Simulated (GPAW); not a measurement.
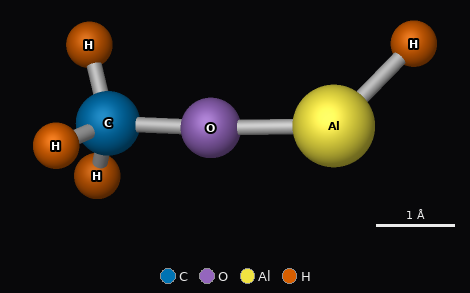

Figure 1. The structure (ball-and-stick view, seen at a tilt). Sticks mark near contacts. Bond lengths as drawn: Al–H 1.59 Å, Al–O 1.65 Å, C–H 1.09 Å and C–O 1.40 Å.

Calculation of the molecule and its ions, with input and output: CH4AlO

The run: calculation of the molecule and its ions of CH4AlO, multiplicity 2, SMILES C[O][AlH]. Method and program: RPBE/plane waves, UKS, scalar-relativistic datasets (GPAW 26.7.0).

The geometry comes from this level: GFN2-xTB.

### Input (mol_ipea.py)
```python
import numpy as np
from ase import Atoms
from ase.units import Bohr
from gpaw import GPAW, PW

positions_bohr = np.array(
              [[ -1.193551,   1.580737,  -0.010526],
               [ -0.057504,  -0.801603,  -0.256152],
               [  1.464443,  -3.520390,  -0.445975],
               [ -0.940706,   2.657635,  -1.751927],
               [ -0.330948,   2.613397,   1.551579],
               [ -3.208320,   1.354953,   0.360314],
               [  4.266586,  -3.884748,   0.552707]])
atoms = Atoms(['C', 'O', 'Al', 'H', 'H', 'H', 'H'], positions=positions_bohr * Bohr)
atoms.center(vacuum=4.5)

energies = {}
for name, charge, unpaired in [('neutral', 0, 1), ('oxidised', 1, 0)]:
    atoms.set_initial_magnetic_moments([unpaired / len(atoms)] * len(atoms))
    dft = GPAW(mode={'name': 'pw', 'ecut': 500},
               xc='RPBE',
               charge=charge,
               occupations={'name': 'fermi-dirac', 'width': 0.0, 'fixmagmom': unpaired > 0},
               maxiter=100,
               symmetry='off',
               txt='-')
    atoms.calc = dft
    energies[name] = atoms.get_potential_energy()
    print(f'{name:10} {energies[name]:12.5f} eV')

ip = energies['oxidised'] - energies['neutral']
print(f'Vertical IP             {ip:.3f} eV')
```

Run on 1 thread of Arm Neoverse V1, 24 GiB of memory available, shared host.

Run as:
```bash
OMP_NUM_THREADS=1 python mol_ipea.py
```

### Output
```
__  _  _
 | _ |_)|_||  |
 |__||  | ||/\| - 26.7.0

units:  Angstrom and eV
cores:  1
OpenMP: False

Versions:
  Python: 3.12.14
  ASE:    3.29.0
  Numpy:  2.5.5
  Scipy:  1.18.1
  Libxc:  7.0.0

        _gpaw.cpython-312-aarch64-linux-gnu.so

Input parameters:
  mode=PW(ecut=500),
  charge=0.0,
  maxiter=100,
  occupations=Occupations(name='fermi-dirac', width=0.0, fixmagmom=True),
  symmetry=Symmetry(point_group=False, time_reversal=False),
  xc=XC(name='RPBE')

Diagonalizing LCAO Hamiltonian
Converting LCAO to pw mode
         .-------------------------------.
        /|                               |
       / |                               |
      /  |                               |
     /   |                               |
    /    |                               |
   /     |                               |
  /      |                               |
 *       |           H                   |
 |       |                               |
 |       |       H CH                    |
 |       |          O    H               |
 |       |           Al                  |
 |       .-------------------------------.
 |      /                               /
 |     /                               /
 |    /                               /
 |   /                               /
 |  /                               /
 | /                               /
 |/                               /
 *-------------------------------*

Atoms  # Å, Bohr magnetons
|   | symbol |        x |        y |        z |    initial magnetic moments |
|---|--------|----------|----------|----------|-----------------------------|
| 0 |      C | 5.566170 | 7.392210 | 5.421510 | ( 0.0000,  0.0000,  0.1429) |
| 1 |      O | 6.167340 | 6.131530 | 5.291530 | ( 0.0000,  0.0000,  0.1429) |
| 2 |     Al | 6.972720 | 4.692810 | 5.191080 | ( 0.0000,  0.0000,  0.1429) |
| 3 |      H | 5.699970 | 7.962080 | 4.500000 | ( 0.0000,  0.0000,  0.1429) |
| 4 |      H | 6.022640 | 7.938670 | 6.248140 | ( 0.0000,  0.0000,  0.1429) |
| 5 |      H | 4.500000 | 7.272730 | 5.617750 | ( 0.0000,  0.0000,  0.1429) |
| 6 |      H | 8.455550 | 4.500000 | 5.719560 | ( 0.0000,  0.0000,  0.1429) |

Unit cell  # Å
| periodic |         x |         y |         z |   lengths |    angles |
|----------|-----------|-----------|-----------|-----------|-----------|
|       no | 12.955550 |  0.000000 |  0.000000 | 12.955550 | 90.000000 |
|       no |  0.000000 | 12.462080 |  0.000000 | 12.462080 | 90.000000 |
|       no |  0.000000 |  0.000000 | 10.748140 | 10.748140 | 90.000000 |

Number of symmetries: 1
Symmetry operations  # r_c * U_cc + t_c -> r_c
|   | kind |            matrix            |
|---|------|------------------------------|
| 0 |  E   |  1, 0, 0,  0, 1, 0,  0, 0, 1 |

BZ-sampling:
  Number of BZ points: 1
  Number of IBZ points: 1

  Monkhorst-Pack size: [1, 1, 1]
  Monkhorst-Pack shift: [0, 0, 0]

K-points  # in reciprocal-cell coordinates
|   |                                coordinates |     weight |
|---|--------------------------------------------|------------|
| 0 | (  0.00000000,   0.00000000,   0.00000000) | 1.00000000 |

Plane wave coefficients: 22011
Cutoff: 500.0 eV

Spin-components: 2 (collinear spins)
Bands:           15
Projectors:      27
Spin-degeneracy: 1
Datatype:        float64

  Storage: CPU
  Wave functions: 10_565_280 bytes (10_565_280 per core)
  Projectors: 11_973_984 bytes (11_973_984 per core)

Parallelization:
  kpt:    1
  domain: 1
  band:   1

Density:
  Valence electrons: 17.0
  Components: 2
  Grid points: [70 70 56]
  Charge: 0.0  # |e|

Potential:
  Grid points: [70 70 56]

species:
  C:
    name:    Carbon
    Z:       6.0
    valence: 4
    core:    2
    charge:  0.0  # [|e|]
    file:    C.RPBE.gz
    compensation charges:
      type: gauss
      rc: 0.20  # [Å]
      lmax: 2
    cutoffs:
      filter: 1.14  # [Å]
      core: 1.14  # [Å]
    projectors
    | kind |    occ | energy [eV] | rcut [Å] |
    |------|--------|-------------|----------|
    |   2s |  2.000 |     -13.815 |    0.635 |
    |   2p |  2.000 |      -5.254 |    0.635 |
    |    s |        |      13.396 |    0.635 |
    |    p |        |      21.957 |    0.635 |
    |    d |        |       0.000 |    0.635 |

    Using partial waves for C as LCAO basis

  O:
    name:    Oxygen
    Z:       8.0
    valence: 6
    core:    2
    charge:  0.0  # [|e|]
    file:    O.RPBE.gz
    compensation charges:
      type: gauss
      rc: 0.21  # [Å]
      lmax: 2
    cutoffs:
      filter: 1.17  # [Å]
      core: 0.83  # [Å]
    projectors
    | kind |    occ | energy [eV] | rcut [Å] |
    |------|--------|-------------|----------|
    |   2s |  2.000 |     -24.041 |    0.688 |
    |   2p |  4.000 |      -8.984 |    0.598 |
    |    s |        |       3.170 |    0.688 |
    |    p |        |      18.228 |    0.598 |
    |    d |        |       0.000 |    0.619 |

    Using partial waves for O as LCAO basis

  Al:
    name:    Aluminium
    Z:       13.0
    valence: 3
    core:    10
    charge:  0.0  # [|e|]
    file:    Al.RPBE.gz
    compensation charges:
      type: gauss
      rc: 0.34  # [Å]
      lmax: 2
    cutoffs:
      filter: 1.91  # [Å]
      core: 2.36  # [Å]
    projectors
    | kind |    occ | energy [eV] | rcut [Å] |
    |------|--------|-------------|----------|
    |   3s |  2.000 |      -7.732 |    1.085 |
    |   3p |  1.000 |      -2.717 |    1.085 |
    |    s |        |      19.479 |    1.085 |
    |    p |        |      24.495 |    1.085 |
    |    d |        |       0.000 |    1.085 |

    Using partial waves for Al as LCAO basis

  H:
    name:    Hydrogen
    Z:       1.0
    valence: 1
    core:    0
    charge:  0.0  # [|e|]
    file:    H.RPBE.gz
    compensation charges:
      type: gauss
      rc: 0.15  # [Å]
      lmax: 2
    cutoffs:
      filter: 0.85  # [Å]
      core: 0.53  # [Å]
    projectors
    | kind |    occ | energy [eV] | rcut [Å] |
    |------|--------|-------------|----------|
    |   1s |  1.000 |      -6.572 |    0.476 |
    |    s |        |      20.639 |    0.476 |
    |    p |        |       0.000 |    0.476 |

    Using partial waves for H as LCAO basis

Reference energy: -9729.629602  # eV

eigensolver:
  PPCG
  Converge bands: occupied
  niter=2

density mixing:
  MSR1-Mixer
  Pratt-step length: 0.05
  Maximum mixing coefficient: 0.75
  Old densities: 10
  SVD Regularization: 0.005
  Good broyden scale: 1.0
  Trust region scale: 1.0
  Backstep threshold: 4.0
  History deletion threshold: 6.0
  Fourier metric: weight=20.0, sigma=0.015

occupation numbers:
  Fixed magnetic moment: 1.000
  # Zero width

poisson solver:
  ecut: 4000.0  # eV

xc functional:
  name: RPBE with 2 nearest neighbor stencil

Initialization done in: 2.099 s

convergence criteria:
- Maximum [total energy] change in last 3 cyles: 0.0005 eV / valence electron
- Maximum integral of absolute [dens]ity change: 0.0001 electrons / valence electron
- Maximum integral of absolute [eigenst]ate change: 4e-08 eV^2 / valence electron
maximum number of iterations: 100

SCF iterations
|iter     |     time |      energy | eigst |  dens |  magmom |
|---------|----------|-------------|-------|-------|---------|
|iter:   1| 00:00:03 |  -34.224996 | +0.37 |       |  +0.9937|
|iter:   2| 00:00:06 |  -33.585855 | -1.50 | -0.47 |  +0.9940|
|iter:   3| 00:00:08 |  -31.137394 | -0.66 | -0.50 |  +0.9977|
|iter:   4| 00:00:11 |  -31.127094 | -1.66 | -1.04 |  +0.9990|
|iter:   5| 00:00:13 |  -31.129659 | -2.45 | -1.37 |  +0.9997|
|iter:   6| 00:00:16 |  -31.131223c| -3.45 | -1.94 |  +0.9999|
|iter:   7| 00:00:18 |  -31.131892c| -4.42 | -2.26 |  +1.0000|
|iter:   8| 00:00:21 |  -31.132030c| -5.00 | -2.67 |  +1.0000|
|iter:   9| 00:00:24 |  -31.132039c| -5.91 | -3.25 |  +1.0000|
|iter:  10| 00:00:26 |  -31.132040c| -6.77 | -3.72 |  +1.0000|
|iter:  11| 00:00:29 |  -31.132040c| -7.59c| -4.23c|  +1.0000|

Converged in 11 steps
SCF loop duration: 26.479 s (2.407 s/step)
Energy contributions relative to reference atoms: (reference = -9729.629602)

Energy contributions:
  Kinetic:          34.196466
  Coulomb:         -34.535921
  Zero:              0.044156
  External:          0.000000
  Xc:              -30.836740
  Entropy:           0.000000
  Spinorbit:         0.000000
  ----------------------------
  Free energy:     -31.132040
  Extrapolated:    -31.132040

dipole moment: (-0.108945, 0.211912, 0.015936)  # |e|*Ang

Total magnetic moment: (0.000000, 0.000000, 1.000000)

Local magnetic moments
|        x |        y |         z |
|----------|----------|-----------|
| 0.000000 | 0.000000 |  0.004006 |  # C    0
| 0.000000 | 0.000000 |  0.025624 |  # O    1
| 0.000000 | 0.000000 |  0.192053 |  # Al   2
| 0.000000 | 0.000000 | -0.000520 |  # H    3
| 0.000000 | 0.000000 |  0.000903 |  # H    4
| 0.000000 | 0.000000 | -0.000058 |  # H    5
| 0.000000 | 0.000000 |  0.055204 |  # H    6

Fermi levels: -2.065, -3.224
Eigenvalues  # (at kpt = [0.000, 0.000, 0.000])
| band index |      eig [eV] | occ [0-1] |      eig [eV] | occ [0-1] |
|------------|---------------|-----------|---------------|-----------|
|          0 |       -24.595 |     1.000 |       -24.549 |     1.000 |
|          1 |       -16.639 |     1.000 |       -16.608 |     1.000 |
|          2 |       -11.768 |     1.000 |       -11.690 |     1.000 |
|          3 |       -10.640 |     1.000 |       -10.635 |     1.000 |
|          4 |       -10.622 |     1.000 |       -10.592 |     1.000 |
|          5 |        -8.438 |     1.000 |        -8.002 |     1.000 |
|          6 |        -6.684 |     1.000 |        -6.651 |     1.000 |
|          7 |        -6.630 |     1.000 |        -6.465 |     1.000 |
|          8 |        -4.039 |     1.000 |        -2.408 |     0.000 |
|          9 |        -1.721 |     0.000 |        -1.070 |     0.000 |
|         10 |        -0.550 |     0.000 |        -0.418 |     0.000 |
|         11 |        -0.198 |     0.000 |         0.080 |     0.000 |
|         12 |         0.335 |     0.000 |         0.466 |     0.000 |
|         13 |         0.415 |     0.000 |         0.592 |     0.000 |
|         14 |         0.649 |     0.000 |         0.958 |     0.000 |

Gap: 0.687 eV
Transition (v -> c):
  (s=1, k=0, n=8, [0.00, 0.00, 0.00]) -> (s=0, k=0, n=9, [0.00, 0.00, 0.00])
No difference between direct/indirect transitions
vacuum-level: 0.247  # V
neutral       -31.13204 eV
  __  _  _
 | _ |_)|_||  |
 |__||  | ||/\| - 26.7.0

units:  Angstrom and eV
cores:  1
OpenMP: False

Versions:
  Python: 3.12.14
  ASE:    3.29.0
  Numpy:  2.5.5
  Scipy:  1.18.1
  Libxc:  7.0.0

        _gpaw.cpython-312-aarch64-linux-gnu.so

Input parameters:
  mode=PW(ecut=500),
  charge=1,
  maxiter=100,
  occupations=Occupations(name='fermi-dirac', width=0.0, fixmagmom=False),
  symmetry=Symmetry(point_group=False, time_reversal=False),
  xc=XC(name='RPBE')

Diagonalizing LCAO Hamiltonian
Converting LCAO to pw mode
         .-------------------------------.
        /|                               |
       / |                               |
      /  |                               |
     /   |                               |
    /    |                               |
   /     |                               |
  /      |                               |
 *       |           H                   |
 |       |                               |
 |       |       H CH                    |
 |       |          O    H               |
 |       |           Al                  |
 |       .-------------------------------.
 |      /                               /
 |     /                               /
 |    /                               /
 |   /                               /
 |  /                               /
 | /                               /
 |/                               /
 *-------------------------------*

Atoms  # Å, Bohr magnetons
|   | symbol |        x |        y |        z |    initial magnetic moments |
|---|--------|----------|----------|----------|-----------------------------|
| 0 |      C | 5.566170 | 7.392210 | 5.421510 | ( 0.0000,  0.0000,  0.0000) |
| 1 |      O | 6.167340 | 6.131530 | 5.291530 | ( 0.0000,  0.0000,  0.0000) |
| 2 |     Al | 6.972720 | 4.692810 | 5.191080 | ( 0.0000,  0.0000,  0.0000) |
| 3 |      H | 5.699970 | 7.962080 | 4.500000 | ( 0.0000,  0.0000,  0.0000) |
| 4 |      H | 6.022640 | 7.938670 | 6.248140 | ( 0.0000,  0.0000,  0.0000) |
| 5 |      H | 4.500000 | 7.272730 | 5.617750 | ( 0.0000,  0.0000,  0.0000) |
| 6 |      H | 8.455550 | 4.500000 | 5.719560 | ( 0.0000,  0.0000,  0.0000) |

Unit cell  # Å
| periodic |         x |         y |         z |   lengths |    angles |
|----------|-----------|-----------|-----------|-----------|-----------|
|       no | 12.955550 |  0.000000 |  0.000000 | 12.955550 | 90.000000 |
|       no |  0.000000 | 12.462080 |  0.000000 | 12.462080 | 90.000000 |
|       no |  0.000000 |  0.000000 | 10.748140 | 10.748140 | 90.000000 |

Number of symmetries: 1
Symmetry operations  # r_c * U_cc + t_c -> r_c
|   | kind |            matrix            |
|---|------|------------------------------|
| 0 |  E   |  1, 0, 0,  0, 1, 0,  0, 0, 1 |

BZ-sampling:
  Number of BZ points: 1
  Number of IBZ points: 1

  Monkhorst-Pack size: [1, 1, 1]
  Monkhorst-Pack shift: [0, 0, 0]

K-points  # in reciprocal-cell coordinates
|   |                                coordinates |     weight |
|---|--------------------------------------------|------------|
| 0 | (  0.00000000,   0.00000000,   0.00000000) | 1.00000000 |

Plane wave coefficients: 22011
Cutoff: 500.0 eV

Spin-components: 1 (collinear spins)
Bands:           14
Projectors:      27
Spin-degeneracy: 2
Datatype:        float64

  Storage: CPU
  Wave functions: 4_930_464 bytes (4_930_464 per core)
  Projectors: 11_973_984 bytes (11_973_984 per core)

Parallelization:
  kpt:    1
  domain: 1
  band:   1

Density:
  Valence electrons: 17.0
  Components: 1
  Grid points: [70 70 56]
  Charge: 1.0  # |e|

Potential:
  Grid points: [70 70 56]

species:
  C:
    name:    Carbon
    Z:       6.0
    valence: 4
    core:    2
    charge:  0.0  # [|e|]
    file:    C.RPBE.gz
    compensation charges:
      type: gauss
      rc: 0.20  # [Å]
      lmax: 2
    cutoffs:
      filter: 1.14  # [Å]
      core: 1.14  # [Å]
    projectors
    | kind |    occ | energy [eV] | rcut [Å] |
    |------|--------|-------------|----------|
    |   2s |  2.000 |     -13.815 |    0.635 |
    |   2p |  2.000 |      -5.254 |    0.635 |
    |    s |        |      13.396 |    0.635 |
    |    p |        |      21.957 |    0.635 |
    |    d |        |       0.000 |    0.635 |

    Using partial waves for C as LCAO basis

  O:
    name:    Oxygen
    Z:       8.0
    valence: 6
    core:    2
    charge:  0.0  # [|e|]
    file:    O.RPBE.gz
    compensation charges:
      type: gauss
      rc: 0.21  # [Å]
      lmax: 2
    cutoffs:
      filter: 1.17  # [Å]
      core: 0.83  # [Å]
    projectors
    | kind |    occ | energy [eV] | rcut [Å] |
    |------|--------|-------------|----------|
    |   2s |  2.000 |     -24.041 |    0.688 |
    |   2p |  4.000 |      -8.984 |    0.598 |
    |    s |        |       3.170 |    0.688 |
    |    p |        |      18.228 |    0.598 |
    |    d |        |       0.000 |    0.619 |

    Using partial waves for O as LCAO basis

  Al:
    name:    Aluminium
    Z:       13.0
    valence: 3
    core:    10
    charge:  0.0  # [|e|]
    file:    Al.RPBE.gz
    compensation charges:
      type: gauss
      rc: 0.34  # [Å]
      lmax: 2
    cutoffs:
      filter: 1.91  # [Å]
      core: 2.36  # [Å]
    projectors
    | kind |    occ | energy [eV] | rcut [Å] |
    |------|--------|-------------|----------|
    |   3s |  2.000 |      -7.732 |    1.085 |
    |   3p |  1.000 |      -2.717 |    1.085 |
    |    s |        |      19.479 |    1.085 |
    |    p |        |      24.495 |    1.085 |
    |    d |        |       0.000 |    1.085 |

    Using partial waves for Al as LCAO basis

  H:
    name:    Hydrogen
    Z:       1.0
    valence: 1
    core:    0
    charge:  0.0  # [|e|]
    file:    H.RPBE.gz
    compensation charges:
      type: gauss
      rc: 0.15  # [Å]
      lmax: 2
    cutoffs:
      filter: 0.85  # [Å]
      core: 0.53  # [Å]
    projectors
    | kind |    occ | energy [eV] | rcut [Å] |
    |------|--------|-------------|----------|
    |   1s |  1.000 |      -6.572 |    0.476 |
    |    s |        |      20.639 |    0.476 |
    |    p |        |       0.000 |    0.476 |

    Using partial waves for H as LCAO basis

Reference energy: -9729.629602  # eV

eigensolver:
  PPCG
  Converge bands: occupied
  niter=2

density mixing:
  MSR1-Mixer
  Pratt-step length: 0.05
  Maximum mixing coefficient: 0.75
  Old densities: 10
  SVD Regularization: 0.005
  Good broyden scale: 1.0
  Trust region scale: 1.0
  Backstep threshold: 4.0
  History deletion threshold: 6.0
  Fourier metric: weight=20.0, sigma=0.015

occupation numbers:
  # Zero width

poisson solver:
  ecut: 4000.0  # eV
  # using Gaussian-shaped compensation charge: e^(-alpha r^2)
  alpha: 0.11163009980522756   # bohr^-2
xc functional:
  name: RPBE with 2 nearest neighbor stencil

Initialization done in: 1.548 s

convergence criteria:
- Maximum [total energy] change in last 3 cyles: 0.0005 eV / valence electron
- Maximum integral of absolute [dens]ity change: 0.0001 electrons / valence electron
- Maximum integral of absolute [eigenst]ate change: 4e-08 eV^2 / valence electron
maximum number of iterations: 100

SCF iterations
|iter     |     time |      energy | eigst |  dens |
|---------|----------|-------------|-------|-------|
|iter:   1| 00:00:31 |  -34.451242 | +0.54 |       |
|iter:   2| 00:00:32 |  -32.464520 | -1.29 | -0.47 |
|iter:   3| 00:00:34 |  -24.384820 | -0.24 | -0.51 |
|iter:   4| 00:00:35 |  -24.128614 | -0.83 | -0.99 |
|iter:   5| 00:00:36 |  -23.791265 | -1.57 | -1.18 |
|iter:   6| 00:00:38 |  -23.785209 | -2.81 | -1.74 |
|iter:   7| 00:00:39 |  -23.785345c| -3.71 | -2.25 |
|iter:   8| 00:00:41 |  -23.785252c| -4.50 | -2.64 |
|iter:   9| 00:00:42 |  -23.785257c| -5.91 | -3.35 |
|iter:  10| 00:00:44 |  -23.785257c| -7.10 | -4.02c|
|iter:  11| 00:00:45 |  -23.785257c| -7.85c| -4.35c|

Converged in 11 steps
SCF loop duration: 14.743 s (1.340 s/step)
Energy contributions relative to reference atoms: (reference = -9729.629602)

Energy contributions:
  Kinetic:          22.101916
  Coulomb:         -22.708812
  Zero:              0.052548
  External:          0.000000
  Xc:              -23.230908
  Entropy:           0.000000
  Spinorbit:         0.000000
  ----------------------------
  Free energy:     -23.785257
  Extrapolated:    -23.785257

dipole moment: (6.646966, 4.963876, 5.144334)  # |e|*Ang

Fermi level: -11.132
Eigenvalues  # (at kpt = [0.000, 0.000, 0.000])
| band index |      eig [eV] | occ [0-2] |
|------------|---------------|-----------|
|          0 |       -30.545 |     2.000 |
|          1 |       -21.844 |     2.000 |
|          2 |       -17.348 |     2.000 |
|          3 |       -15.740 |     2.000 |
|          4 |       -15.691 |     2.000 |
|          5 |       -15.003 |     2.000 |
|          6 |       -12.285 |     2.000 |
|          7 |       -12.257 |     2.000 |
|          8 |       -10.007 |     0.000 |
|          9 |        -7.347 |     0.000 |
|         10 |        -5.452 |     0.000 |
|         11 |        -3.969 |     0.000 |
|         12 |        -3.753 |     0.000 |
|         13 |        -2.682 |     0.000 |

Gap: 2.250 eV
Transition (v -> c):
  (s=0, k=0, n=7, [0.00, 0.00, 0.00]) -> (s=0, k=0, n=8, [0.00, 0.00, 0.00])
No difference between direct/indirect transitions
vacuum-level: -1.723  # V
oxidised      -23.78526 eV
Vertical IP             7.347 eV
```

### Summary

| quantity | value |
| --- | --- |
| outcome | converged |
| ionisation energy | 7.35 eV |
| wall time | 46 s |
| peak memory | 1 GiB |
